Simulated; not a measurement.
# CH6BFSSi: energies of removing a hydrogen in Python

The task is energies of removing a hydrogen, for CH6BFSSi. SMILES: FC[SiH2]BS.

Program: an electronic-structure code, driven from Python. Level of theory: PBE+D3(BJ)/cc-pVDZ. These are calculated values, not measurements.

**1. The structure**

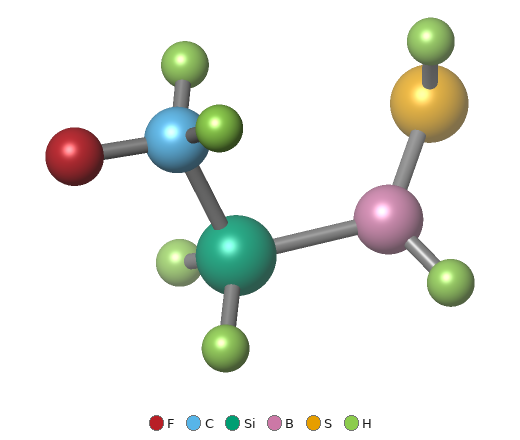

The starting structure, viewed from a chosen angle; fluorine red, carbon blue, silicon teal, boron pink, sulfur amber, hydrogen green.

The script holds or builds the structure itself.

**2. The code**

Contents of bde.py:

```python
'''Cost of removing each kind of hydrogen from CH6BFSSi, fragments frozen.'''

import dft as az
from ase import Atoms


def total_energy(molecule, charge=0, unpaired=0):
    calc = molecule.calculation().basis(gaussian='cc-pVDZ').functional('pbe', dispersion='d3bj')
    if charge:
        calc = calc.charge(charge)
    if unpaired:
        calc = calc.spin('collinear', total=unpaired)
    return calc.run().report['free_energy_ev']

def without(molecule, index):
    rest = az.Crystal.molecule()
    for i, site in enumerate(molecule.cartesian_sites):
        if i != index:
            rest = rest.atom(site.symbol, site.position_ang)
    return rest


def main() -> None:
    atoms = Atoms(['F', 'C', 'Si', 'B', 'S', 'H', 'H', 'H', 'H', 'H', 'H'], positions=[
        [-0.8596, 1.5648, 2.0102],
        [-0.1086, 0.7165, 1.3116],
        [-0.9792, 0.2218, -0.2911],
        [0.2553, -1.021, -1.2404],
        [1.9171, -0.5288, -1.7751],
        [0.8671, 1.217, 1.0796],
        [0.0947, -0.1783, 1.9418],
        [-2.1974, -0.3993, 0.0218],
        [-1.1652, 1.4295, -1.0662],
        [-0.2113, -2.117, -1.4542],
        [2.4527, -0.9622, -0.5174],
    ])
    geometry = az.Crystal.molecule_from_ase(atoms)

    whole = total_energy(geometry, 0)
    hydrogen = total_energy(az.Crystal.molecule().atom('H', (0, 0, 0)), 0, 1)
    print(f'E(molecule) = {whole:.5f} eV, E(H) = {hydrogen:.5f} eV')
    for index in [6, 8, 9]:
        radical = total_energy(without(geometry, index), 0, 1)
        print(f'H{index}: homolysis {96.485332 * (radical + hydrogen - whole):.1f} kJ/mol')
        anion = total_energy(without(geometry, index), -1)
        print(f'H{index}: loss of a proton {96.485332 * (anion - whole):.1f} kJ/mol')


if __name__ == '__main__':
    main()
```

**3. What the engine is handed**

The package turns the script's settings into the engine's input (first run):

```yaml
crystal:
  periodic: [false, false, false]
  atoms:
    - { symbol: F, position_ang: [-0.8596, 1.5648, 2.0102] }
    - { symbol: C, position_ang: [-0.1086, 0.7165, 1.3116] }
    - { symbol: Si, position_ang: [-0.9792, 0.2218, -0.2911] }
    - { symbol: B, position_ang: [0.2553, -1.021, -1.2404] }
    - { symbol: S, position_ang: [1.9171, -0.5288, -1.7751] }
    - { symbol: H, position_ang: [0.8671, 1.217, 1.0796] }
    - { symbol: H, position_ang: [0.0947, -0.1783, 1.9418] }
    - { symbol: H, position_ang: [-2.1974, -0.3993, 0.0218] }
    - { symbol: H, position_ang: [-1.1652, 1.4295, -1.0662] }
    - { symbol: H, position_ang: [-0.2113, -2.117, -1.4542] }
    - { symbol: H, position_ang: [2.4527, -0.9622, -0.5174] }
basis:
  gaussian:
    orbitals: cc-pVDZ
hamiltonian:
  xc: pbe
  dispersion: d3bj
```

**4. Launch**

Command:

```console
$ python bde.py
```

Standard output:

```text
E(molecule) = -23225.66346 eV, E(H) = -13.56836 eV
H6: homolysis 421.8 kJ/mol
H6: loss of a proton 1673.4 kJ/mol
H8: homolysis 339.4 kJ/mol
H8: loss of a proton 1497.8 kJ/mol
H9: homolysis 394.3 kJ/mol
H9: loss of a proton 1733.4 kJ/mol
```

Run time: 62 s. Hardware: 1 thread of Arm Neoverse V1, shared host; peak memory 0.33 GiB.

**5. What changed from run to run**

The engine's inputs for some of the other runs:

Run 4, against run 1:

```diff
@@ -10 +9,0 @@
-    - { symbol: H, position_ang: [0.0947, -0.1783, 1.9418] }
@@ -20,0 +20 @@
+total_charge: -1.0
```

Run 5, against run 1:

```diff
@@ -12 +11,0 @@
-    - { symbol: H, position_ang: [-1.1652, 1.4295, -1.0662] }
@@ -20,0 +20,3 @@
+magnetization:
+  spin_polarized: true
+  initial_magnetization: 1.0
```

Run 7, against run 1:

```diff
@@ -13 +12,0 @@
-    - { symbol: H, position_ang: [-0.2113, -2.117, -1.4542] }
@@ -20,0 +20,3 @@
+magnetization:
+  spin_polarized: true
+  initial_magnetization: 1.0
```

**6. What the script built**

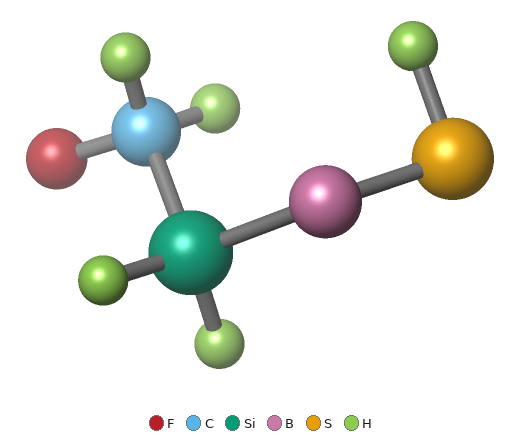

The system of run 8 as the script built it (10 atoms; fluorine red, carbon blue, silicon teal, boron pink, sulfur amber, hydrogen green).

**7. The engine's runs**

One row for each of the 8 runs:

| run | system | unpaired or total moment | energy (eV) | <S²> | SCF cycles | CPU time (s) |
| --- | --- | --- | --- | --- | --- | --- |
| 1 | CH6BFSSi | not set | -23225.6635 | 0.00 | 18 | 3.7 |
| 2 | H | 1 | -13.5684 | 0.75 | 6 | 0.04 |
| 3 | CH5BFSSi | 1 | -23207.7232 | 0.75 | 31 | 8.5 |
| 4 | CH5BFSSi, charge -1 | not set | -23208.3198 | 0.00 | 26 | 6.9 |
| 5 | CH5BFSSi | 1 | -23208.5778 | 0.76 | 24 | 6.8 |
| 6 | CH5BFSSi, charge -1 | not set | -23210.1398 | 0.00 | 19 | 3.3 |
| 7 | CH5BFSSi | 1 | -23208.0084 | 0.75 | 52 | 20 |
| 8 | CH5BFSSi, charge -1 | not set | -23207.6979 | 0.00 | 49 | 12 |

Totals carry meaning only in balanced differences at one level of theory.

**8. What came out**

| quantity | value |
| --- | --- |
| weakest bond to hydrogen among those tried (homolysis) | H8 (counted from 0), 339.4 kJ/mol |
| easiest loss of a proton among those tried | H8, 1497.8 kJ/mol |
| runs compared | 8 |

**Reading.** Atoms are numbered as in the script, from 0. The fragments aren't relaxed and zero-point energy is left out, so these aren't bond dissociation enthalpies. Losing a bare proton in the gas phase costs far more than homolysis, as charges must be parted. All 8 runs converged, in 6 to 52 cycles. The geometry is a force-field or estimated start, not a minimum of this method, and the basis set is short of its limit. All parts are taken at fixed geometry, without zero-point energy. Anions want diffuse functions, which this basis lacks.
